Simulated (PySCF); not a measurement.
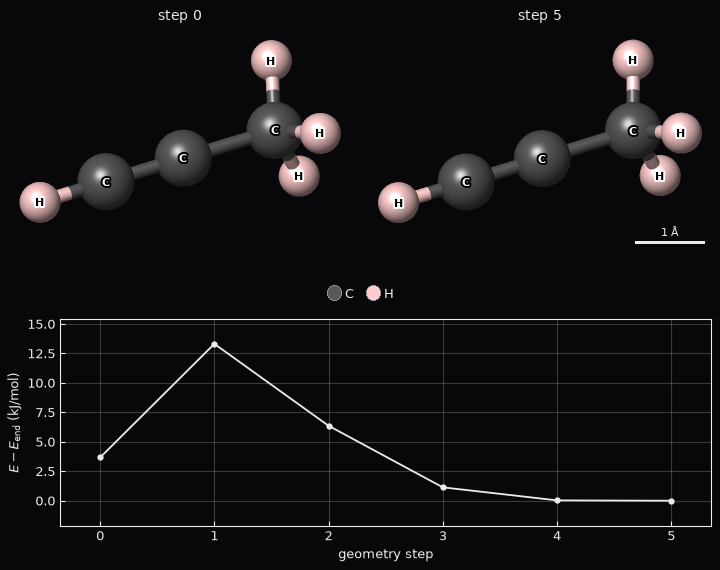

First and last geometry of a relaxation of C$_{3}$H$_{4}$, with the history of the run. Style: ball-and-stick. Shown from a free direction.

The start comes from GFN2-xTB. Its atoms were then displaced at random by about 0.01 Å.

These are results of PBE0-D3(BJ)/def2-SVP geometry optimisation, gas phase (PySCF), not measurements. 

Read the history and describe the run.

Answer. It converged. The largest move after the best rigid fit is that of an H atom, 0.028 Å. By element the largest moves are H 0.028 Å, C 0.024 Å. Near-neighbour distances that change, for instance: C–H 1.060 → 1.074 Å, C–H 1.087 → 1.101 Å, C–C 1.224 → 1.211 Å, C–C 1.460 → 1.453 Å. Among the angles between lasting bonds that change: C–C–H 108.1° → 111.0°, H–C–H 110.3° → 107.9°. Over 5 geometry steps the energy falls by 3.67 kJ/mol.

| step | E − E(0), kJ/mol |
| --- | --- |
| 0 | 0.00 |
| 1 | 9.64 |
| 2 | 2.69 |
| 3 | -2.54 |
| 4 | -3.64 |
| 5 | -3.67 |

Cost: the PBE0-D3(BJ)/def2-SVP geometry optimisation behind this (7 atoms in its input) took 4.2 s of wall time on one thread of Arm Neoverse V2, with a peak memory of 0.28 GiB. The host was shared with other jobs, which can slow a run.
